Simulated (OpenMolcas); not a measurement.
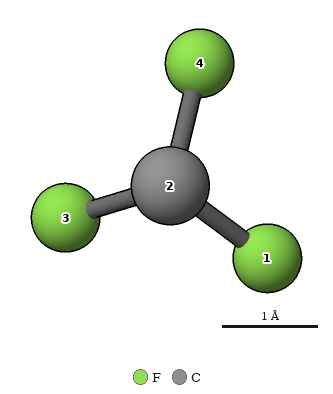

**Figure 1.** The structure (ball-and-stick view, seen on its broad side; atoms are numbered from 1 in the order of the input). Bond lengths as drawn: C–F 1.42 Å.

**Run report: CF₃ (charge −1), excited-state calculation (part 1 of 2)**

- system: CF₃, charge −1, SMILES F[C-](F)F
- method: CIS/ANO-RCC-VDZ, RHF, DKH2 (OpenMolcas 26.06)

The geometry comes from this level: PBE0-D4/def2-TZVPD.

The program's output
```
--- Start Module: gateway ---

                                              &GATEWAY

                       available to each process: 1.9 GB of memory, 1 thread

++    Symmetry information:
      ---------------------

                    Character Table for C1

                             E
                    a        1  x, y, xy, Rz, z, xz, Ry, yz, Rx, I
--

++    Basis set information:
      ----------------------

      Basis set label: F.ANO-RCC...3S2P.

      Electronic valence basis set:
      ------------------
      Associated Effective Charge   9.000000 au
      Associated Actual Charge      9.000000 au
      Nuclear Model: Point charge

      Shell  nPrim  nBasis  Cartesian Spherical Contaminant
         s      14       3        X
         p       9       2        X

      Basis set label: C.ANO-RCC...3S2P.

      Electronic valence basis set:
      ------------------
      Associated Effective Charge   6.000000 au
      Associated Actual Charge      6.000000 au
      Nuclear Model: Point charge

      Shell  nPrim  nBasis  Cartesian Spherical Contaminant
         s      14       3        X
         p       9       2        X
--

++    Molecular structure info:
      -------------------------

                    ************************************************
                    **** Cartesian Coordinates / bohr, angstrom ****
                    ************************************************

     Center  Label                x              y              z                     x              y              z
        1      F1              -2.309434       0.073321       0.627200             -1.222100       0.038800       0.331900
        2      F3               1.266494      -1.954733       0.555013              0.670200      -1.034400       0.293700
        3      F4               1.169174       2.071329      -0.272499              0.618700       1.096100      -0.144200
        4      C2              -0.126045      -0.189917      -0.909903             -0.066700      -0.100500      -0.481500

                    ***************************************
                    *    InterNuclear Distances / bohr    *
                    ***************************************

               1 F1            2 F3            3 F4            4 C2
    1 F1       0.000000
    2 F3       4.111628        0.000000
    3 F4       4.111229        4.111377        0.000000
    4 C2       2.683127        2.683229        2.682743        0.000000

                    *******************************************
                    *    InterNuclear Distances / angstrom    *
                    *******************************************

               1 F1            2 F3            3 F4            4 C2
    1 F1       0.000000
    2 F3       2.175780        0.000000
    3 F4       2.175569        2.175647        0.000000
    4 C2       1.419850        1.419903        1.419646        0.000000

                    **************************************
                    *    Valence Bond Angles / degree    *
                    **************************************
                          Atom centers                 Phi
                      1 F1       4 C2       2 F3       100.03
                      1 F1       4 C2       3 F4       100.02
                      2 F3       4 C2       3 F4       100.03
--

            Nuclear Potential Energy            119.48322757 au

--- Stop Module: gateway /rc=_RC_ALL_IS_WELL_ ---

--- Start Module: seward ---

                                              &SEWARD

                       available to each process: 1.9 GB of memory, 1 thread

               SEWARD will generate:
                  Multipole Moment integrals up to order  2
                  Kinetic Energy integrals
                  Nuclear Attraction integrals (point charge)
                  One-Electron Hamiltonian integrals
                  Velocity integrals
                  Relativistic Douglas-Kroll-Hess integrals:
                    - Parametrization         : EXP
                    - DKH order of Hamiltonian: 2
                    - DKH order of Properties : 0
                         - multipole moment operators
                         - electric potential operators
                         - contact operators
                  Orbital angular momentum around (  0.0128   0.0193   0.0922 )
                  Velocity quadrupole around (  0.0128   0.0193   0.0922 )
                  Atomic mean-field integrals
                  Two-Electron Repulsion integrals

                   Integrals are discarded if absolute value <: 1.00E-14
                   Integral cutoff threshold is set to       <: 1.00E-16

            Nuclear Potential Energy            119.48322757 au

      Basis set specifications :
      Symmetry species         a
      Basis functions           36

--- Stop Module: seward /rc=_RC_ALL_IS_WELL_ ---
--- Module seward spent 2 seconds ---

--- Start Module: rasscf ---

                                              &RASSCF

                       available to each process: 1.9 GB of memory, 1 thread

      Header of the ONEINT file:
      --------------------------

      OrdInt status: non-squared

      Cartesian coordinates in angstrom:
      -----------------------------------------------------
      No.  Label        X            Y            Z
      -----------------------------------------------------
       1   F1        -1.22210000   0.03880000   0.33190000
       2   F3         0.67020000  -1.03440000   0.29370000
       3   F4         0.61870000   1.09610000  -0.14420000
       4   C2        -0.06670000  -0.10050000  -0.48150000
      -----------------------------------------------------
      Nuclear repulsion energy =  119.48322757

++    Wave function specifications:
      -----------------------------

      Number of closed shell electrons           8
      Number of electrons in active shells      26
      Max number of holes in RAS1 space          1
      Max nr of electrons in RAS3 space          1
      Number of inactive orbitals                4
      Number of active orbitals                 32
      Number of secondary orbitals               0
      Spin quantum number                      0.0
      State symmetry                             1
--

++    Orbital specifications:
      -----------------------

      Symmetry species                           1
                                                 a
      Frozen orbitals                            0
      Inactive orbitals                          4
      Active orbitals                           32
      RAS1 orbitals                             13
      RAS2 orbitals                              0
      RAS3 orbitals                             19
      Secondary orbitals                         0
      Deleted orbitals                           0
      Number of basis functions                 36
--

++    CI expansion specifications:
      ----------------------------

      Number of CSFs                           248
      Number of spin combinations              248
      Number of determinants                   495
      Number of root(s) required                 5
      Root chosen for geometry opt.              5
      CI roots used                              1     2     3     4     5
      weights                                0.200 0.200 0.200 0.200 0.200
      highest root included in the CI            5
      max. size of the explicit Hamiltonian    200
--

++    Optimization specifications:
      ----------------------------

      RASSCF algorithm: Conventional
      Maximum number of macro iterations       200
      Maximum number of SX iterations          100
      Threshold for RASSCF energy            1.000E-08
      Threshold for max MO rotation          1.000E-01
      Threshold for max BLB element          1.000E-04
      Level shift parameter                  5.000E-01
      Make Quasi-Newton update
--

      The MO-coefficients are taken from the file:
      step1.ScfOrb
      Title: SCF orbitals

      Total molecular charge   -1.00

      ************************************************************************************************************************
      *                                            Wave function control section                                             *
      ************************************************************************************************************************

                                         CASCI only, no orbital optimization will be done.
                                         -------------------------------------------------

          iter iter root      energy       change     param      element    value   shift minimum  type update hh:mm:ss
 Nr of preliminary CI iterations:   5
        1   1    0    0  -336.14125699    0.00E+00   0.00E+00    8  21 1  2.41E-02*  0.00   0.00    SX    NO    0:00:02

      ************************************************************************************************************************
                                                      Wave function printout:
                       occupation of active orbitals, and spin coupling of open shells (u,d: Spin up or down)
      ************************************************************************************************************************

      Note: transformation to natural orbitals
      has been made, which may change the order of the CSFs.

      printout of CI-coefficients larger than  0.05 for root  1
      energy=    -336.465464
      conf/sym  11111111111111111111111111111111     Coeff  Weight
             1  22222222222220000000000000000000  -1.00000 1.00000

      printout of CI-coefficients larger than  0.05 for root  2
      energy=    -336.117717
      conf/sym  11111111111111111111111111111111     Coeff  Weight
             2  222222222222ud000000000000000000   0.95899 0.91966
             7  222222222222u00000d0000000000000  -0.21824 0.04763
             9  222222222222u0000000d00000000000  -0.05596 0.00313
            10  222222222222u00000000d0000000000   0.06596 0.00435
            22  22222222222u20d00000000000000000  -0.05255 0.00276
            42  2222222222u2200d0000000000000000   0.07622 0.00581

      printout of CI-coefficients larger than  0.05 for root  3
      energy=    -336.117654
      conf/sym  11111111111111111111111111111111     Coeff  Weight
             3  222222222222u0d00000000000000000  -0.95899 0.91967
             8  222222222222u000000d000000000000   0.21823 0.04762
             9  222222222222u0000000d00000000000   0.06596 0.00435
            10  222222222222u00000000d0000000000   0.05596 0.00313
            21  22222222222u2d000000000000000000  -0.05220 0.00272
            61  222222222u22200d0000000000000000  -0.07626 0.00581

      printout of CI-coefficients larger than  0.05 for root  4
      energy=    -336.081374
      conf/sym  11111111111111111111111111111111     Coeff  Weight
             4  222222222222u00d0000000000000000   0.89576 0.80239
             5  222222222222u000d000000000000000  -0.39211 0.15375
             6  222222222222u0000d00000000000000  -0.14301 0.02045
            11  222222222222u000000000d000000000  -0.09655 0.00932

      printout of CI-coefficients larger than  0.05 for root  5
      energy=    -335.924076
      conf/sym  11111111111111111111111111111111     Coeff  Weight
            23  22222222222u200d0000000000000000   0.62128 0.38599
            24  22222222222u2000d000000000000000  -0.21410 0.04584
            25  22222222222u20000d00000000000000  -0.15229 0.02319
            30  22222222222u2000000000d000000000  -0.09518 0.00906
            33  22222222222u2000000000000d000000  -0.05465 0.00299
            41  2222222222u220d00000000000000000  -0.39904 0.15923
            46  2222222222u22000000d000000000000   0.09070 0.00823
            59  222222222u222d000000000000000000   0.41059 0.16858
            64  222222222u22200000d0000000000000  -0.09354 0.00875
            79  22222222u22220d00000000000000000   0.23533 0.05538
            84  22222222u2222000000d000000000000  -0.07701 0.00593
            97  2222222u22222d000000000000000000   0.23951 0.05736
           102  2222222u2222200000d0000000000000  -0.07838 0.00614
           135  22222u2222222d000000000000000000  -0.14931 0.02229
           140  22222u222222200000d0000000000000   0.06314 0.00399
           155  2222u222222220d00000000000000000   0.14650 0.02146
           160  2222u22222222000000d000000000000  -0.06185 0.00383

      Natural orbitals and occupation numbers for root  1
      sym 1:   2.000000   2.000000   2.000000   2.000000   2.000000   2.000000   2.000000   2.000000   2.000000   2.000000
               2.000000   2.000000   2.000000  -0.000000  -0.000000  -0.000000  -0.000000  -0.000000  -0.000000  -0.000000
              -0.000000  -0.000000   0.000000  -0.000000  -0.000000  -0.000000  -0.000000  -0.000000  -0.000000  -0.000000
               0.000000  -0.000000

      Natural orbitals and occupation numbers for root  2
      sym 1:   1.999999   2.000000   1.999985   1.999954   1.999781   1.999749   1.999402   1.998942   1.999313   1.999671
               1.988529   1.995479   1.019196   0.980804   0.004521   0.011471   0.000015   0.000000   0.001058   0.000687
               0.000219   0.000598  -0.000000   0.000000   0.000046  -0.000000   0.000329  -0.000000   0.000251   0.000001
              -0.000000  -0.000000

      Natural orbitals and occupation numbers for root  3
      sym 1:   1.999997   1.999991   1.999994   1.999903   1.999703   1.999678   1.998934   1.999188   1.999803   1.989966
               1.999282   1.994357   1.019203   0.000197   0.980797   0.010034   0.000009  -0.000000   0.000718   0.001066
               0.005643   0.000812   0.000097  -0.000000   0.000006   0.000003   0.000297   0.000322  -0.000000  -0.000000
              -0.000000  -0.000000

      Natural orbitals and occupation numbers for root  4
      sym 1:   1.999998   1.999991   1.999991   1.997898   1.999715   1.999714   1.999812   1.995527   1.995540   1.999847
               1.999847   1.999957   1.012163   0.004460   0.004473   0.987837   0.002102   0.000002   0.000286   0.000285
               0.000153   0.000153   0.000188   0.000009   0.000009  -0.000000   0.000043  -0.000000  -0.000000  -0.000000
              -0.000000  -0.000000

      Natural orbitals and occupation numbers for root  5
      sym 1:   2.000000   1.999986   1.999986   2.000000   1.999974   1.999973   1.999946   1.998845   1.998891   1.728301
               1.741924   1.532173   2.000000   0.271699   0.258076   0.467827   0.000000  -0.000000   0.001155   0.001109
               0.000027   0.000026  -0.000000  -0.000000   0.000000  -0.000000   0.000054  -0.000000   0.000000   0.000014
               0.000014   0.000000

      ************************************************************************************************************************
      *                                                    Final results                                                     *
      ************************************************************************************************************************

++    Final optimization conditions:
      ------------------------------

      Average CI energy                            -336.14125699
      RASSCF energy for state  5                   -335.92407631
      Super-CI energy                                 0.00000000
      RASSCF energy change                            0.00000000
      Max change in MO coefficients               0.000E+00
      Max non-diagonal density matrix element     0.000E+00
      Maximum BLB matrix element                  2.407E-02
      (orbital pair   8,  21 in symmetry   1)
      Norm of electronic gradient            3.385E-01
--
```

Run time: the OpenMolcas run behind this (4 atoms in its input) took 8.4 s of wall time on one thread of Intel Xeon Platinum 8259CL (Skylake/Cascade Lake). The command was `pymolcas step2.input > step2.log`. The host was shared, so the time is rough.
